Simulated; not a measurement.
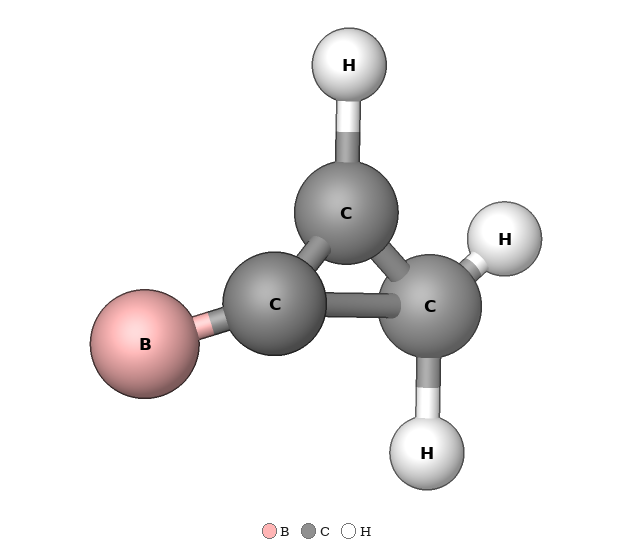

Starting geometry of the run.

Input:

```yaml
crystal:
  periodic: [false, false, false]
  atoms:
    - {symbol: B, position_ang: [0.394600, -0.259629, 1.840610]}
    - {symbol: C, position_ang: [0.441729, -0.426520, 0.771212]}
    - {symbol: C, position_ang: [0.421122, 0.259856, -0.113025]}
    - {symbol: C, position_ang: [-0.581558, -0.058724, -0.529962]}
    - {symbol: H, position_ang: [1.284370, 0.925517, -0.553143]}
    - {symbol: H, position_ang: [-1.459812, -0.699519, -0.098643]}
    - {symbol: H, position_ang: [-0.500451, 0.259021, -1.317049]}
basis:
  gaussian: {orbitals: def2-SVP}
hamiltonian: {xc: pbe, dispersion: d4}
relax: {f_tol: 0.03, max_steps: 250}
```

It was started with:

```sh
dft run in.yaml --threads 2 --pin off --events-out ev --progress --plain --max-ram 4352MiB
```

Output (its end):

```
mean field -3821.05606982 eV, -140.4212205610 hartree, gradient 2.1e-5 eV, S^2 0.000000; 5 other end points of the search recorded, 0 dependent functions left out
the calculation of the forces begins
reference -3821.05610089 eV, -140.4212217029 hartree; 13, 13 occupied and 58, 58 virtual orbitals, 802 factors
Total energy: -3821.17898061 eV, -140.4257374494 hartree
Atom 0 at     0.822576    -0.325443     2.537625 Å, force     0.005426     0.000904     0.005797 eV/Å
Atom 1 at     0.614455    -0.458455     1.141116 Å, force    -0.005803     0.002636    -0.006093 eV/Å
Atom 2 at     0.400591     0.232691    -0.055167 Å, force     0.008553    -0.000341     0.002091 eV/Å
Atom 3 at    -0.720295    -0.012811    -0.829406 Å, force    -0.005754    -0.000836     0.001640 eV/Å
Atom 4 at     1.203491     0.867362    -0.483716 Å, force    -0.001898    -0.001848     0.002552 eV/Å
Atom 5 at    -1.553415    -0.610822    -0.426999 Å, force    -0.000961    -0.001316    -0.004590 eV/Å
Atom 6 at    -0.767404     0.307481    -1.883452 Å, force     0.000437     0.000801    -0.001396 eV/Å
Dipole moment:    -0.168491    -0.056341    -0.534470 e Å
```

The run behind this (7 atoms in its input) needed 18 s (wall time) on 2 threads of Arm Neoverse V1. The host was shared with other jobs. The program was a development build.
